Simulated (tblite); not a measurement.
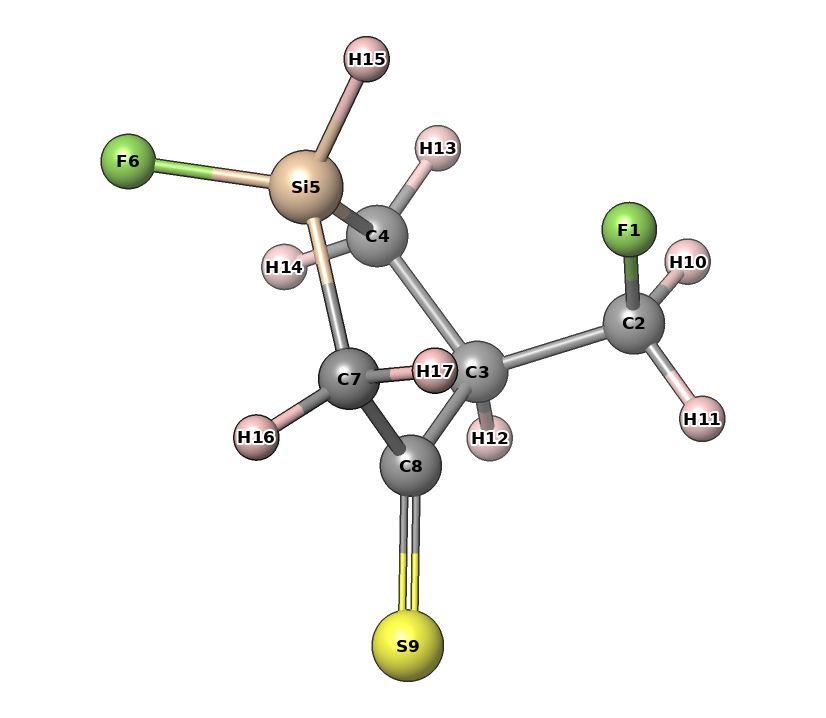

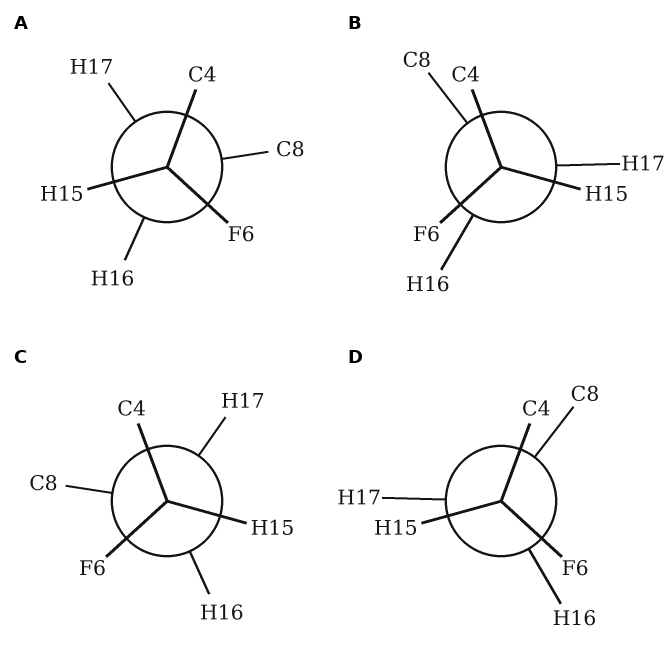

Atoms fade into the background with distance from the viewer. Bonds that would overlap in a projection are set slightly apart. Computed geometry: GFN2-xTB optimisation. A GFN2-xTB frequency run at this geometry shows a minimum.

Question: Which Newman projection shows the view along Si5–C7, with Si5 in front?

Answer: B. The torsion angle F6–Si5–C7–C8 is 111°, anticlinal.

Run time: the GFN2-xTB harmonic vibrations run behind this (17 atoms in its input) took 1.3 s of wall time on one thread of Arm Neoverse N1, with a peak memory of 0.18 GiB. The host was shared with other jobs, which can slow a run.
